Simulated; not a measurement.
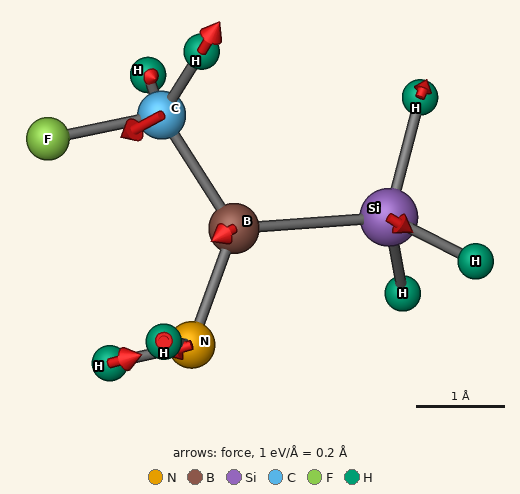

Starting geometry of CH₇BFNSi (coarse preliminary run) with the computed forces as red arrows. A ball-and-stick model, seen at a tilt.

The start comes from a force field.

All numbers below come from RKS PBE-D4/def2-SVP.

The input:
```yaml
crystal:
  periodic: [false, false, false]
  atoms:
    - {symbol: N, position_ang: [0.009200, 1.723400, 0.078300]}
    - {symbol: B, position_ang: [-0.030500, 0.244900, -0.014400]}
    - {symbol: Si, position_ang: [0.945000, -0.764300, 1.287200]}
    - {symbol: C, position_ang: [-0.750200, -0.510900, -1.161300]}
    - {symbol: F, position_ang: [-1.467000, 0.371200, -2.003200]}
    - {symbol: H, position_ang: [-1.036700, 2.084400, 0.146400]}
    - {symbol: H, position_ang: [0.350800, 2.134000, -0.839100]}
    - {symbol: H, position_ang: [0.879100, -2.185800, 1.014300]}
    - {symbol: H, position_ang: [0.459300, -0.457500, 2.686300]}
    - {symbol: H, position_ang: [2.398100, -0.383000, 1.254400]}
    - {symbol: H, position_ang: [-0.124000, -1.125700, -1.737500]}
    - {symbol: H, position_ang: [-1.556100, -1.186000, -0.677400]}
basis:
  gaussian: {orbitals: def2-SVP}
hamiltonian: {xc: pbe, dispersion: d4}
relax: {f_tol: 0.03, max_steps: 200}
```

Command:
```bash
dft run in.yaml --threads 4 --pin off --events-out ev --progress --plain --max-ram 10444MiB
```

Q: What follows when this structure is relaxed?

A: It isn't relaxed: the largest force vector, on C4, is 3.52 eV/Å. The final displacements have little in common with the starting forces (cosine between the two patterns 0.19). H7 moves most after the best rigid fit: 1.31 Å. By element the largest moves are H 1.31 Å, N 0.46 Å, F 0.35 Å, C 0.30 Å, Si 0.10 Å, B 0.10 Å. Some distances before and after: B2–Si3 1.914 → 2.030 Å, N1–H6 1.109 → 1.020 Å, N1–B2 1.482 → 1.395 Å, C4–H11 1.050 → 1.116 Å. Bond angles that change, for instance: B2–N1–H6 107.7° → 125.4°, H6–N1–H7 103.3° → 114.9°, B2–N1–H7 109.9° → 119.7°. Among other motions, groups turn about B2–Si3 by about 55°. Over 19 accepted moves (20 points after the start) the energy falls by 1.808 eV. Largest force component: 3.1 eV/Å at the start, 0.023 eV/Å at the end. The line search rejected the trial step at point 10 of the run, counted from 0. Cost: 26 s on 4 threads of Arm Neoverse V2, with other jobs on the host.
